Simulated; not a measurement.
## Electronic structure of Co3Ru2 in real space

Input file:

```
crystal:
  lattice:
    - [2.6220112703, 0.0, 0.0]
    - [-1.3110056352, 2.2707283691, 0.0]
    - [0.0, 0.0, 20.3531544123]
  atoms:
    - { symbol: Co, position: [0.3333333333, 0.6666666667, 0.6964879767], spin: 1.42 }
    - { symbol: Co, position: [0.3333333333, 0.6666666667, 0.8987984171], spin: 1.42 }
    - { symbol: Co, position: [0.3333333333, 0.6666666667, 0.1012015829], spin: 1.42 }
    - { symbol: Co, position: [0.3333333333, 0.6666666667, 0.3035120233], spin: 1.42 }
    - { symbol: Co, position: [0.6666666667, 0.3333333333, 0.398717323], spin: 1.42 }
    - { symbol: Co, position: [0.6666666667, 0.3333333333, 0.601282677], spin: 1.42 }
    - { symbol: Ru, position: [0.3333333333, 0.6666666667, 0.5] }
    - { symbol: Ru, position: [0.6666666667, 0.3333333333, 0.7978973229] }
    - { symbol: Ru, position: [0.6666666667, 0.3333333333, 0.0] }
    - { symbol: Ru, position: [0.6666666667, 0.3333333333, 0.2021026771] }
basis:
  ecutwfc: 420
kpoints:
  mp_grid: { grid: [18, 18, 2] }
hamiltonian:
  xc: pbe
scf:
  occupations: { method: gaussian, width: 0.1 }
output:
  forces: true
  stress: true
  eigenvalues: true
  populations: true
  write_density: true
  write_potential: true
  elf: true
  volumetric_format: npy
magnetization:
  spin_polarized: true
relax:
  adjacent_minimum: "off"
  f_tol: 0.01
  max_steps: 80
  cell: { stress_tol: 0.05 }
```

Run with:

```sh
dft run input.yaml --threads 4 --pin off --max-ram 8192MiB --backend cpu --events-out ev --progress --plain --runs-dir out
```

Below, planes, directions and counts refer to the conventional cell (a = 2.62 Å, b = 2.62 Å, c = 20.30 Å, α = 90.00°, β = 90.00°, γ = 120.00°).

The fields are those of the run's last geometry, not of the input's.

Space group P-6m2; a structure generated by program, which may or may not match a known phase; the SCF solution may not be the lowest one; the program warned that another magnetic order may lie lower; spin-polarised.

Computed with DFT PBE, scalar-relativistic, plane waves, PAW.

In a PAW calculation such maps are meaningful between the atoms, not at the nuclei.

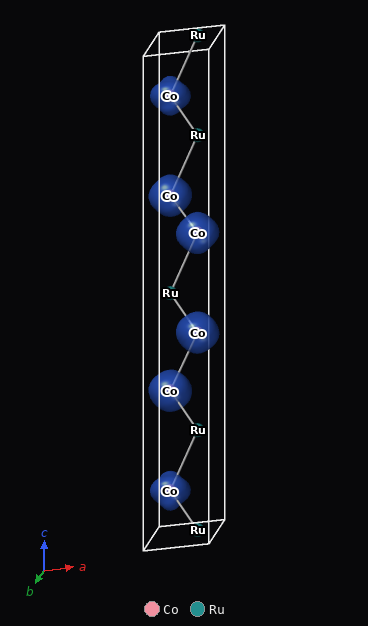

Figure 1. Isosurface of the spin density (up minus down) at +0.1 e/Å³ (blue), seen at an oblique angle. Sticks mark near contacts.

Q: Where is the spin, and how is it ordered?

A: The spin density sits on Co: +1.4 μB (×4) and +0.9 μB (×2) in one cell of 10 atoms, with smaller moments on Ru (up to −0.06 μB): parallel moments (a ferromagnetic arrangement) in this solution. The cell of the calculation (10 atoms) carries 6.8 μB of net spin moment.

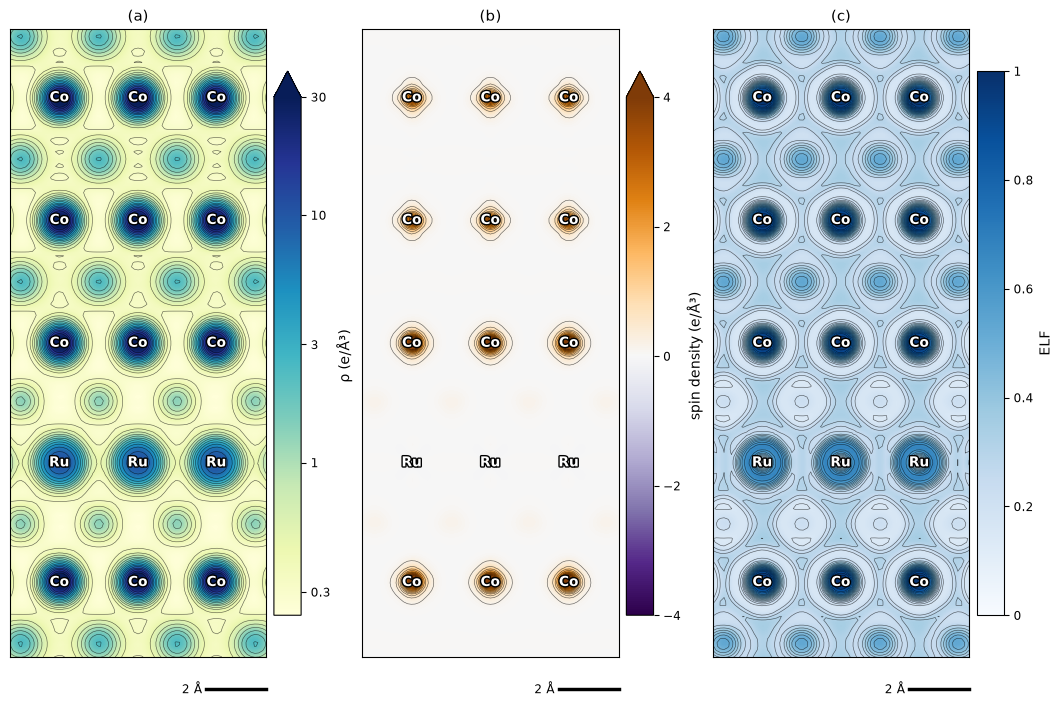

Figure 2. (a) valence pseudo-density; (b) spin density; (c) ELF on the (010) plane of the conventional cell.

Q: Read the bonding off the picture.

A: The plane passes through Co and Ru nuclei. Atoms just off the plane (Co, 0.8 Å away and Ru, 0.8 Å away) can leave unmarked features too. Ru–Ru (2.62 Å): ρ is about 0.45 e/Å³ halfway; the ELF is about 0.30 at the midpoint. Co–Co (2.62 Å): ρ is about 0.29 e/Å³ halfway; the ELF is about 0.30 at the midpoint: no shared electron pair shows on this line. Between the atoms the lowest density in this plane is 0.24 e/Å³. The features right at Co and Ru lie inside the PAW spheres, where the map follows smoothed inner orbitals and isn't to be read closely.

Cost: the PBE cell relaxation behind this (10 atoms in its input) needed 4.4 min of wall time on 4 threads of Intel Xeon 6975P-C (Granite Rapids), with a peak memory of 1.6 GiB. The host was shared with other jobs. The program was a development build.
